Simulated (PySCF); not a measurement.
CH₄ClFSi: property calculation

System: CH₄ClFSi.
Method: r2SCAN/aug-cc-pVDZ, RKS (PySCF 2.14.0).

The geometry comes from this level: PBE0-D4/def2-TZVP.

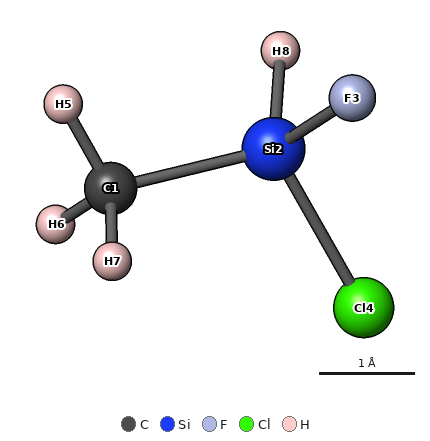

**Figure 1.** The input geometry (ball-and-stick view, seen at a tilt; atoms are numbered from 1 in the order of the input). Bond lengths as drawn: Cl–Si 2.05 Å, C–H 1.09 Å, C–Si 1.84 Å, F–Si 1.59 Å and H–Si 1.48 Å.

### The input (calc.py)
```python
import numpy
from pyscf import gto, scf, dft, lo

system = gto.M(
    atom='''
C   -0.276700   0.958300   0.083800
Si   0.364000  -0.761800  -0.084200
F    0.846000  -1.290000   1.340200
Cl  -1.120000  -2.010100  -0.735500
H    0.509800   1.621300   0.453200
H   -0.620600   1.332800  -0.882900
H   -1.115000   0.988300   0.783200
H    1.504600  -0.895900  -1.013600
''',
    max_memory=1860,
    verbose=3,
    basis='aug-cc-pvdz',
)

mf = dft.RKS(system)
mf.xc = 'r2scan'
mf.grids.level = 3
mf.conv_tol = 1e-10
mf.kernel()
if not mf.converged:
    mf = mf.newton().run(mf.mo_coeff, mf.mo_occ)

e_tot = mf.e_tot
print('E = %.10f Eh' % e_tot)
mf.analyze()
quad = mf.quad_moment()
occ = mf.mo_coeff[:, mf.mo_occ > 0]
iaos = lo.vec_lowdin(lo.iao.iao(system, occ), mf.get_ovlp())
c = iaos.T @ mf.get_ovlp() @ occ
pop_iao, q_iao = scf.hf.mulliken_pop(lo.iao.reference_mol(system), (c * mf.mo_occ[mf.mo_occ > 0]) @ c.T, numpy.eye(c.shape[0]), verbose=0)
print('IAO charges', numpy.round(q_iao, 4))
```

Hardware: 1 thread of Arm Neoverse V2, 24 GiB of memory available, shared host.

Launched with:
```bash
OMP_NUM_THREADS=1 python calc.py
```

### Output
```
converged SCF energy = -890.066495158717
E = -890.0664951587 Eh
**** MO energy ****
MO #1   energy= -101.208054122192  occ= 2
MO #2   energy= -65.9262868580446  occ= 2
MO #3   energy= -24.5126680009686  occ= 2
MO #4   energy= -10.0524370345408  occ= 2
MO #5   energy= -9.37295730842926  occ= 2
MO #6   energy= -7.11530354953501  occ= 2
MO #7   energy= -7.10951589676686  occ= 2
MO #8   energy= -7.10921189509017  occ= 2
MO #9   energy= -5.28425137676036  occ= 2
MO #10  energy= -3.62905624737239  occ= 2
MO #11  energy= -3.62675397963048  occ= 2
MO #12  energy= -3.62338749297151  occ= 2
MO #13  energy= -1.16292210749669  occ= 2
MO #14  energy= -0.799675716968888 occ= 2
MO #15  energy= -0.692961679765698 occ= 2
MO #16  energy= -0.517176417646351 occ= 2
MO #17  energy= -0.43563122461751  occ= 2
MO #18  energy= -0.427614596774955 occ= 2
MO #19  energy= -0.41407664961804  occ= 2
MO #20  energy= -0.393929401791338 occ= 2
MO #21  energy= -0.389308252536916 occ= 2
MO #22  energy= -0.346648153446689 occ= 2
MO #23  energy= -0.335449713312051 occ= 2
MO #24  energy= -0.311375943329048 occ= 2
MO #25  energy= -0.29171181362363  occ= 2
MO #26  energy= 0.00297099257393054 occ= 0
MO #27  energy= 0.00538099607125099 occ= 0
MO #28  energy= 0.0099081475880829 occ= 0
MO #29  energy= 0.0316277167125794 occ= 0
MO #30  energy= 0.0399238289067982 occ= 0
MO #31  energy= 0.0446659595720318 occ= 0
MO #32  energy= 0.0626904214207738 occ= 0
MO #33  energy= 0.0668848937650494 occ= 0
MO #34  energy= 0.0725926705460846 occ= 0
MO #35  energy= 0.0836167601256588 occ= 0
MO #36  energy= 0.0881878311112126 occ= 0
MO #37  energy= 0.0989782735537306 occ= 0
MO #38  energy= 0.10649949939241   occ= 0
MO #39  energy= 0.114753335069745  occ= 0
MO #40  energy= 0.130001274884541  occ= 0
MO #41  energy= 0.134258775564115  occ= 0
MO #42  energy= 0.137221916396176  occ= 0
MO #43  energy= 0.137737980258033  occ= 0
MO #44  energy= 0.144920878645795  occ= 0
MO #45  energy= 0.148387901053028  occ= 0
MO #46  energy= 0.160354314121387  occ= 0
MO #47  energy= 0.200774378702755  occ= 0
MO #48  energy= 0.217838877394587  occ= 0
MO #49  energy= 0.220960597725714  occ= 0
MO #50  energy= 0.236906395983865  occ= 0
MO #51  energy= 0.251074816672019  occ= 0
MO #52  energy= 0.278650934675757  occ= 0
MO #53  energy= 0.286962092757769  occ= 0
MO #54  energy= 0.291973120179191  occ= 0
MO #55  energy= 0.301367079404748  occ= 0
MO #56  energy= 0.318108187871966  occ= 0
MO #57  energy= 0.326527032476602  occ= 0
MO #58  energy= 0.345911330702738  occ= 0
MO #59  energy= 0.35228856817889   occ= 0
MO #60  energy= 0.360832263232607  occ= 0
MO #61  energy= 0.378358974811755  occ= 0
MO #62  energy= 0.386022298435408  occ= 0
MO #63  energy= 0.397755446057171  occ= 0
MO #64  energy= 0.417090152623985  occ= 0
MO #65  energy= 0.439451707251554  occ= 0
MO #66  energy= 0.450498706301762  occ= 0
MO #67  energy= 0.458350576469925  occ= 0
MO #68  energy= 0.462465252146913  occ= 0
MO #69  energy= 0.486647565952849  occ= 0
MO #70  energy= 0.496125392124806  occ= 0
MO #71  energy= 0.49729760046392   occ= 0
MO #72  energy= 0.518593282766115  occ= 0
MO #73  energy= 0.526903072248174  occ= 0
MO #74  energy= 0.541260070325366  occ= 0
MO #75  energy= 0.568998879665283  occ= 0
MO #76  energy= 0.582218404771489  occ= 0
MO #77  energy= 0.621233134004095  occ= 0
MO #78  energy= 0.628492359766163  occ= 0
MO #79  energy= 0.652358013330791  occ= 0
MO #80  energy= 0.671060946110962  occ= 0
MO #81  energy= 0.674615516659677  occ= 0
MO #82  energy= 0.681459100890943  occ= 0
MO #83  energy= 0.742267528629242  occ= 0
MO #84  energy= 0.749837037086827  occ= 0
MO #85  energy= 0.80605818061189   occ= 0
MO #86  energy= 0.814765411694097  occ= 0
MO #87  energy= 0.854167656824417  occ= 0
MO #88  energy= 0.85690845721957   occ= 0
MO #89  energy= 0.889310224485861  occ= 0
MO #90  energy= 0.896220446076426  occ= 0
MO #91  energy= 0.914950032776017  occ= 0
MO #92  energy= 0.96974408857683   occ= 0
MO #93  energy= 0.975377998289541  occ= 0
MO #94  energy= 1.01848475961552   occ= 0
MO #95  energy= 1.10174353379605   occ= 0
MO #96  energy= 1.11923381027277   occ= 0
MO #97  energy= 1.19337593613567   occ= 0
MO #98  energy= 1.21601172973414   occ= 0
MO #99  energy= 1.23100529397469   occ= 0
MO #100 energy= 1.2430556335829    occ= 0
MO #101 energy= 1.27032481345372   occ= 0
MO #102 energy= 1.28324564088114   occ= 0
MO #103 energy= 1.30248687121263   occ= 0
MO #104 energy= 1.33313466003374   occ= 0
MO #105 energy= 1.36515176065642   occ= 0
MO #106 energy= 1.37718111519493   occ= 0
MO #107 energy= 1.40446973583588   occ= 0
MO #108 energy= 1.45883552114447   occ= 0
MO #109 energy= 1.49777422404903   occ= 0
MO #110 energy= 1.54891425687056   occ= 0
MO #111 energy= 1.57023741152641   occ= 0
MO #112 energy= 1.58075842499788   occ= 0
MO #113 energy= 1.64866100736656   occ= 0
MO #114 energy= 1.67232101617754   occ= 0
MO #115 energy= 1.76014663964549   occ= 0
MO #116 energy= 1.81389186713174   occ= 0
MO #117 energy= 1.84179072491366   occ= 0
MO #118 energy= 1.87946391065735   occ= 0
MO #119 energy= 1.90976413805907   occ= 0
MO #120 energy= 1.92436481901391   occ= 0
MO #121 energy= 1.93276562819651   occ= 0
MO #122 energy= 1.97354355553394   occ= 0
MO #123 energy= 1.98063707572808   occ= 0
MO #124 energy= 2.11475229865174   occ= 0
MO #125 energy= 2.21154479250361   occ= 0
MO #126 energy= 2.31966542618393   occ= 0
MO #127 energy= 2.32880028647568   occ= 0
MO #128 energy= 2.56588183579194   occ= 0
MO #129 energy= 2.66142796293235   occ= 0
MO #130 energy= 2.68395478930873   occ= 0
MO #131 energy= 2.82683694856379   occ= 0
MO #132 energy= 4.51815156627645   occ= 0
MO #133 energy= 4.53144175901106   occ= 0
MO #134 energy= 4.62545039555352   occ= 0
MO #135 energy= 4.64266076227809   occ= 0
MO #136 energy= 4.70339326998815   occ= 0
 ** Mulliken atomic charges  **
charge of    0C =     -0.61678
charge of    1Si =      1.12676
charge of    2F =     -0.50991
charge of    3Cl =     -0.30176
charge of    4H =      0.14015
charge of    5H =      0.14228
charge of    6H =      0.14111
charge of    7H =     -0.12186
Dipole moment(X, Y, Z, Debye):  0.20748,  2.06839, -0.57016
Traceless quadrupole moment (Debye*A):

IAO charges [-0.7776  1.2433 -0.5261 -0.3198  0.1748  0.1771  0.1766 -0.1483]
```

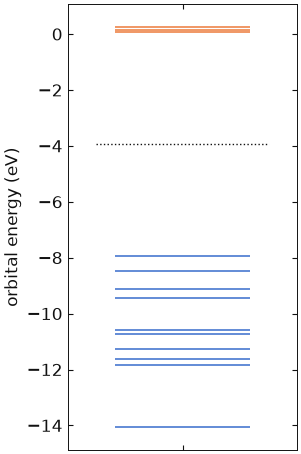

**Figure 2.** Orbital energies near the frontier; the dotted line parts filled from empty levels, and levels within 0.02 eV of each other stand side by side. Highest filled −7.94 eV, lowest empty 0.08 eV, 8.02 eV apart.

### Key numbers

```tsv
quantity	value
outcome	converged
total energy	−890.066495 hartree
basis functions	136
HOMO	−7.94 eV
LUMO	0.08 eV
dipole moment	2.16 D
wall time	32 s
peak memory	0.86 GiB
```
